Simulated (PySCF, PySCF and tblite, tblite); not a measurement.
# C5H9NO: conformers and averaged spectra

Which conformers does C5H9NO (`CN(C)/C=C/C=O`) populate, and what do their averaged NMR parameters look like?

Computed with tblite 0.8.0 (tight binding) and PySCF 2.14.0 (DFT, with response routines of our own); each step states its level. Atoms count from 0 throughout.

## 1. The molecule as given

16 atoms, charge 0, multiplicity 1; geometry from: MMFF94s geometry.

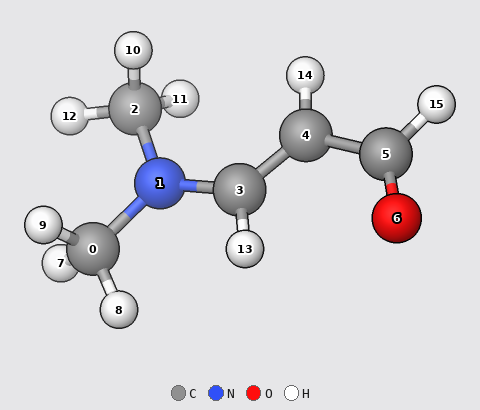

The starting geometry (carbon grey, nitrogen blue, oxygen red, hydrogen white), atoms numbered.

## 2. GFN2-xTB relaxation, conformer 1

What the job is given:

```
{"job": {"xc": "GFN2-xTB", "basis": "xTB", "kind": "relax"}, "charge": 0, "multiplicity": 1}
C     -1.482500    -1.449100     0.523700
N     -0.754100    -0.252100     0.096900
C     -1.533200     0.960500    -0.011500
C      0.629700    -0.275500    -0.052500
C      1.455100     0.714000    -0.370200
C      2.908700     0.483600    -0.491400
O      3.458000    -0.589800    -0.286700
H     -2.412500    -1.540500    -0.045400
H     -0.908400    -2.366900     0.368500
H     -1.746400    -1.377300     1.592300
H     -1.243800     1.689700     0.744700
H     -1.411900     1.408100    -1.003800
H     -2.617700     0.771700     0.126800
H      1.056300    -1.272700     0.141200
H      1.105300     1.727100    -0.577900
H      3.489600     1.378300    -0.766000
```

Started as:

```
OMP_NUM_THREADS=1 python ens_run.py task.json out
```

One launch serves the whole session.

The log of the run:

```text
step      E/eV     max force
  0    -605.22661    2.989
  1    -605.29159    1.755
  2    -605.33182    0.582
  3    -605.34463    0.532
  4    -605.35813    0.478
  5    -605.36861    0.222
  6    -605.37431    0.216
  7    -605.38206    0.274
  8    -605.38491    0.163
  9    -605.38642    0.127
 10    -605.38781    0.120
 11    -605.38976    0.202
 12    -605.39162    0.171
 13    -605.39312    0.084
 14    -605.39427    0.070
 15    -605.39524    0.095
 16    -605.39592    0.080
 17    -605.39630    0.047
 18    -605.39658    0.040
 19    -605.39658    0.040
 20    -605.39672    0.034
 21    -605.39704    0.027
 22    -605.39715    0.028
 23    -605.39737    0.033
 24    -605.39756    0.040
 25    -605.39772    0.027
 26    -605.39783    0.033
 27    -605.39794    0.036
 28    -605.39809    0.037
 29    -605.39827    0.042
 30    -605.39851    0.043
 31    -605.39885    0.045
 32    -605.39927    0.055
 33    -605.39965    0.067
 34    -605.39991    0.068
 35    -605.40013    0.059
 36    -605.40038    0.041
 37    -605.40064    0.040
 38    -605.40084    0.032
 39    -605.40094    0.017
 40    -605.40098    0.016
 41    -605.40103    0.017
 42    -605.40110    0.021
 43    -605.40118    0.025
 44    -605.40128    0.030
 45    -605.40140    0.035
 46    -605.40155    0.033
 47    -605.40171    0.025
 48    -605.40185    0.025
 49    -605.40195    0.023
 50    -605.40204    0.021
 51    -605.40212    0.021
 52    -605.40221    0.024
 53    -605.40230    0.023
 54    -605.40238    0.023
 55    -605.40247    0.022
 56    -605.40258    0.028
 57    -605.40270    0.029
 58    -605.40284    0.026
 59    -605.40296    0.031
 60    -605.40309    0.028
 61    -605.40316    0.017
 62    -605.40323    0.022
 63    -605.40327    0.015
 64    -605.40330    0.012
 65    -605.40331    0.009
 66    -605.40334    0.013
 67    -605.40336    0.012
 68    -605.40339    0.013
 69    -605.40342    0.013
 70    -605.40345    0.012
 71    -605.40347    0.012
 72    -605.40349    0.009
 73    -605.40350    0.006
 74    -605.40350    0.006
 75    -605.40351    0.007
 76    -605.40352    0.008
 77    -605.40354    0.009
 78    -605.40356    0.010
 79    -605.40358    0.011
 80    -605.40360    0.011
 81    -605.40363    0.012
 82    -605.40365    0.011
 83    -605.40367    0.008
 84    -605.40368    0.008
 85    -605.40369    0.007
 86    -605.40370    0.007
 87    -605.40370    0.006
 88    -605.40371    0.006
 89    -605.40371    0.005
 90    -605.40372    0.007
 91    -605.40372    0.008
 92    -605.40373    0.007
 93    -605.40374    0.009
 94    -605.40375    0.008
 95    -605.40376    0.007
 96    -605.40376    0.005
 97    -605.40377    0.003
```

Gain 0.177 eV; displacement 0.13 Å root mean square.

GFN2-xTB relaxation, conformer 2:

What the job is given:

```
{"job": {"xc": "GFN2-xTB", "basis": "xTB", "kind": "relax"}, "charge": 0, "multiplicity": 1}
C     -1.633900    -1.379000     0.151800
N     -0.771700    -0.211100    -0.017200
C     -1.443300     1.071400    -0.074900
C      0.614600    -0.325600    -0.007100
C      1.533000     0.632900    -0.092000
C      2.963800     0.296900    -0.071800
O      3.831500     1.166700    -0.160500
H     -2.067300    -1.379300     1.163400
H     -2.452500    -1.350500    -0.577500
H     -1.108400    -2.319600     0.007900
H     -1.176200     1.605000    -0.995700
H     -2.545500     0.954300    -0.082100
H     -1.195400     1.695200     0.796500
H      0.940500    -1.369900     0.102600
H      1.285200     1.690900    -0.203600
H      3.218100    -0.769400     0.048600
```

The log of the run:

```text
step      E/eV     max force
  0    -605.20768    2.694
  1    -605.26959    1.608
  2    -605.31456    0.634
  3    -605.32877    0.595
  4    -605.34128    0.295
  5    -605.34834    0.209
  6    -605.35425    0.239
  7    -605.36229    0.304
  8    -605.36632    0.163
  9    -605.36826    0.144
 10    -605.36972    0.132
 11    -605.37166    0.161
 12    -605.37370    0.152
 13    -605.37540    0.101
 14    -605.37657    0.080
 15    -605.37740    0.075
 16    -605.37799    0.064
 17    -605.37840    0.045
 18    -605.37876    0.046
 19    -605.37918    0.066
 20    -605.37961    0.068
 21    -605.37991    0.042
 22    -605.38008    0.032
 23    -605.38008    0.032
 24    -605.38016    0.028
 25    -605.38035    0.037
 26    -605.38040    0.026
 27    -605.38047    0.035
 28    -605.38065    0.051
 29    -605.38076    0.031
 30    -605.38093    0.037
 31    -605.38113    0.071
 32    -605.38137    0.073
 33    -605.38159    0.050
 34    -605.38175    0.037
 35    -605.38188    0.031
 36    -605.38198    0.031
 37    -605.38207    0.025
 38    -605.38215    0.021
 39    -605.38221    0.021
 40    -605.38228    0.021
 41    -605.38234    0.021
 42    -605.38242    0.027
 43    -605.38252    0.031
 44    -605.38262    0.031
 45    -605.38270    0.028
 46    -605.38276    0.019
 47    -605.38280    0.015
 48    -605.38283    0.014
 49    -605.38286    0.014
 50    -605.38290    0.013
 51    -605.38293    0.015
 52    -605.38296    0.017
 53    -605.38301    0.025
 54    -605.38309    0.029
 55    -605.38321    0.025
 56    -605.38332    0.027
 57    -605.38339    0.021
 58    -605.38344    0.022
 59    -605.38350    0.025
 60    -605.38357    0.021
 61    -605.38363    0.017
 62    -605.38367    0.017
 63    -605.38371    0.017
 64    -605.38375    0.022
 65    -605.38381    0.024
 66    -605.38387    0.018
 67    -605.38391    0.017
 68    -605.38395    0.015
 69    -605.38398    0.015
 70    -605.38400    0.009
 71    -605.38400    0.006
 72    -605.38401    0.007
 73    -605.38402    0.010
 74    -605.38403    0.011
 75    -605.38404    0.010
 76    -605.38405    0.009
 77    -605.38406    0.010
 78    -605.38407    0.010
 79    -605.38408    0.008
 80    -605.38409    0.007
 81    -605.38410    0.010
 82    -605.38412    0.016
 83    -605.38415    0.019
 84    -605.38419    0.017
 85    -605.38422    0.016
 86    -605.38424    0.012
 87    -605.38425    0.008
 88    -605.38426    0.004
 89    -605.38426    0.003
```

The energy fell by 0.177 eV, and the atoms moved 0.11 Å (root mean square).

## 3. Shieldings, conformer 1: PBE0/pcSseg-1 in chloroform

What the job is given:

```
{"job": {"xc": "PBE0", "basis": "pcSseg-1", "solvent": "chloroform", "kind": "nmr", "pop": true}, "charge": 0, "multiplicity": 1}
C     -1.480058    -1.435870     0.543345
N     -0.740548    -0.276362     0.120236
C     -1.470895     0.961893    -0.000971
C      0.586999    -0.308539    -0.047401
C      1.411486     0.723748    -0.361029
C      2.815549     0.477335    -0.521201
O      3.373340    -0.597914    -0.407368
H     -2.285015    -1.653054    -0.164363
H     -0.820176    -2.298612     0.594475
H     -1.922291    -1.275538     1.531578
H     -1.224755     1.647734     0.815137
H     -1.229860     1.449622    -0.946924
H     -2.538619     0.756181     0.023842
H      1.053093    -1.278792     0.071446
H      1.059109     1.733223    -0.492359
H      3.405043     1.383889    -0.769854
```

The log of the run:

```text
coarse grid: 13160 points
cycle   1  E = -325.3085112361  dE =  1.032e+00  |g| = 7.960e-01  |ddm| = 3.480e+00
cycle   2  E = -324.9296717066  dE =  3.788e-01  |g| = 1.569e+00  |ddm| = 3.074e+00
cycle   3  E = -325.4349864230  dE = -5.053e-01  |g| = 1.401e-01  |ddm| = 2.401e+00
cycle   4  E = -325.4390714780  dE = -4.085e-03  |g| = 6.487e-02  |ddm| = 1.885e-01
cycle   5  E = -325.4400427479  dE = -9.713e-04  |g| = 1.862e-02  |ddm| = 6.751e-02
cycle   6  E = -325.4401110103  dE = -6.826e-05  |g| = 7.028e-03  |ddm| = 1.803e-02
cycle   7  E = -325.4401208937  dE = -9.883e-06  |g| = 2.474e-03  |ddm| = 6.918e-03
final grid: 126592 points
cycle   8  E = -325.4908058912  dE = -2.048e-05  |g| = 1.312e-02  |ddm| = 3.099e-02
cycle   9  E = -325.4907285345  dE =  7.736e-05  |g| = 2.365e-02  |ddm| = 3.520e-02
cycle  10  E = -325.4908429076  dE = -1.144e-04  |g| = 2.320e-03  |ddm| = 2.454e-02
cycle  11  E = -325.4908440391  dE = -1.131e-06  |g| = 1.969e-04  |ddm| = 1.988e-03
cycle  12  E = -325.4908440432  dE = -4.075e-09  |g| = 1.722e-04  |ddm| = 2.950e-04
cycle  13  E = -325.4908440494  dE = -6.236e-09  |g| = 3.853e-05  |ddm| = 1.331e-04
cycle  14  E = -325.4908440497  dE = -2.792e-10  |g| = 1.226e-05  |ddm| = 4.384e-05
converged SCF energy = -325.4908440497

GIAO shielding tensors (ppm)
atom      isotropic    diamagn.    paramagn.     s11        s22        s33       span
  0 C      140.494     245.428    -104.935    106.982    128.285    186.214     79.232
  1 N      155.022     331.988    -176.966     72.742    194.601    197.722    124.981
  2 C      149.488     247.867     -98.379    128.932    133.723    185.807     56.875
  3 C       30.645     256.418    -225.774    -63.207     23.765    131.376    194.583
  4 C       87.670     259.765    -172.095      5.790    106.532    150.688    144.898
  5 C       -2.631     242.100    -244.731    -94.729    -14.756    101.592    196.321
  6 O     -165.782     405.945    -571.727   -611.430   -277.929    392.013   1003.443
  7 H       28.356      29.104      -0.748     24.343     26.184     34.541     10.198
  8 H       28.504      29.981      -1.477     24.311     27.304     33.898      9.588
  9 H       28.316      29.121      -0.805     24.379     26.002     34.566     10.187
 10 H       28.792      30.737      -1.944     25.284     26.091     35.002      9.718
 11 H       28.695      31.152      -2.457     24.954     26.707     34.424      9.470
 12 H       28.824      30.016      -1.192     24.199     28.055     34.219     10.020
 13 H       23.881      33.751      -9.870     20.620     22.759     28.263      7.643
 14 H       26.734      34.824      -8.091     23.387     25.477     31.337      7.950
 15 H       22.351      25.733      -3.381     19.895     22.114     25.045      5.151
```

It took 20 s on 1 thread of Arm Neoverse V2, shared host; peak memory 0.89 GiB.

Key values: HOMO -6.08 eV, LUMO -0.79 eV; dipole 7.38 D.

(Continued in part 2 of 2.)
